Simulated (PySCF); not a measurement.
Geometry relaxation, with input and output: HCl

The run: geometry relaxation of HCl. Method and program: RKS PBE0-D4/def2-TZVP, density fitting (PySCF 2.14.0).

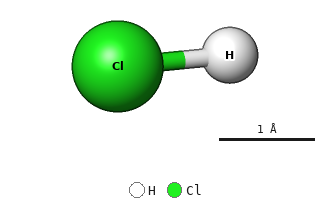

Figure 1. The structure as given in the input (ball-and-stick view, seen at a tilt). Bond lengths as drawn: Cl–H 1.28 Å.

**Input**
```python
import json, numpy as np
from pyscf import gto, scf, dft, mp, cc
EV, BOHR = 27.211386245988, 0.529177210903
mol = gto.M(atom="""
H -0.927813 2.269324 -0.212111
Cl -0.256383 1.713716 0.726832
""", basis="def2-tzvp", charge=0, spin=0, max_memory=7225, verbose=0)
def mean_field(mol, dm=None):
    mf = dft.RKS(mol, xc="pbe0").density_fit()
    mf.conv_tol = 1e-9; mf.grids.level = 4
    mf.kernel(dm0=dm)
    if not mf.converged: mf = mf.newton().run(mf.mo_coeff, mf.mo_occ)
    assert mf.converged
    return mf
def d4(mol):
    from pyscf.dispersion.dftd4 import DFTD4Dispersion
    real = gto.M(atom=[(mol.atom_pure_symbol(i), mol.atom_coord(i)) for i in range(2)], unit='B', charge=mol.charge, spin=None, basis='def2-svp', verbose=0)
    r = DFTD4Dispersion(real, xc="pbe0", atm=True).get_dispersion(grad=True); return r["energy"], r["gradient"]
def energy_and_gradient(mol, dm=None):
    mf = mean_field(mol, dm); e, g = d4(mol)
    return mf, (mf.e_tot + e) * EV, (mf.nuc_grad_method().kernel()[:2] + g) * EV / BOHR
out = {}
# rational-function steps on a BFGS-updated Hessian; the first Hessian (eV/A^2) comes from GFN2-xTB
H = np.load("h0.npy"); x = mol.atom_coords(unit="A").ravel(); dm = old = None; trust = 0.2; steps = []
for it in range(90):
    mol.set_geom_(x.reshape(-1, 3), unit="A"); mf, e, g = energy_and_gradient(mol, dm); g = g.ravel(); dm = mf.make_rdm1()
    print(f"relax step {it + 1}: E = {e:.6f} eV, largest force component {abs(g).max():.4f} eV/A", flush=True); steps.append([e, x.reshape(-1, 3).tolist(), (-g).reshape(-1, 3).tolist()])
    if abs(g).max() < 0.008: out['converged'] = True; break
    if old is not None:
        s, z = x - old[0], g - old[1]
        if s @ z > 1e-8: H = H + np.outer(z, z) / (s @ z) - np.outer(H @ s, H @ s) / (s @ H @ s)
        trust = max(0.03, trust / 2) if e > old[2] + 1e-4 else min(0.35, trust * 1.3)
    w, V = np.linalg.eigh(H); w = np.maximum(abs(w), 0.08); f = V.T @ g; M = np.diag(np.append(w, 0.0)); M[-1, :-1] = M[:-1, -1] = f
    dx = V @ (-f / (w - np.linalg.eigvalsh(M)[0])); big = np.linalg.norm(dx.reshape(-1, 3), axis=1).max(); dx *= min(1, trust / big)
    old = (x, g, e); x = x + dx
out.update(energy=e, forces=steps[-1][2], positions=steps[-1][1], steps=steps)
out['s2'] = mf.spin_square()[0]; out['nelec'] = mol.nelec
print(f"Total energy {out['energy']:.6f} eV, <S^2> {out['s2']:.4f}")
json.dump(out, open("out.json", "w"), default=float)
```

Run on 4 threads of Arm Neoverse N1, 40 GiB of memory available, shared host.

Run as:
```bash
OMP_NUM_THREADS=4 python run.py
```

**What the program printed**
```
relax step 1: E = -12535.321485 eV, largest force component 0.0519 eV/A
relax step 2: E = -12535.321547 eV, largest force component 0.0235 eV/A
relax step 3: E = -12535.321563 eV, largest force component 0.0001 eV/A
```

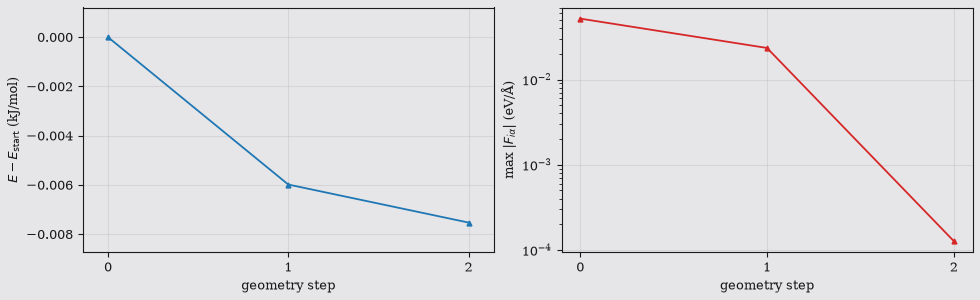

Figure 2. Progress of the relaxation, step by step (the first geometry is step 0 here and step 1 in the log). The energy falls by 0.01 kJ/mol in 2 geometry steps. The largest force component goes from 0.052 to 0.00013 eV/Å. No atom moves by more than 0.005 Å after the best rigid fit.

```
Total energy -12535.321563 eV, <S^2> 0.0000
```

**Trajectory as extended XYZ (Å, eV, eV/Å), 3 frames, from step=1 to step=3**
```
2
Properties=species:S:1:pos:R:3:forces:R:3 step=1 energy=-12535.32149
H    -0.9278    2.2693   -0.2121    0.0371  -0.0307   0.0519
Cl   -0.2564    1.7137    0.7268   -0.0371   0.0307  -0.0519
2
Properties=species:S:1:pos:R:3:forces:R:3 step=2 energy=-12535.32155
H    -0.9270    2.2687   -0.2110   -0.0168   0.0139  -0.0235
Cl   -0.2572    1.7145    0.7256    0.0168  -0.0139   0.0235
2
Properties=species:S:1:pos:R:3:forces:R:3 step=3 energy=-12535.32156
H    -0.9273    2.2690   -0.2114    0.0001  -0.0001   0.0001
Cl   -0.2569    1.7144    0.7259   -0.0001   0.0001  -0.0001
```

**Summary**

| quantity | value |
| --- | --- |
| outcome | converged |
| total energy | −12535.3216 eV |
| largest force (length of the vector) at the end | under 0.001 eV/Å |
| wall time | 3.2 s (CPU time 6.8 s) |
| peak memory | 0.35 GiB |
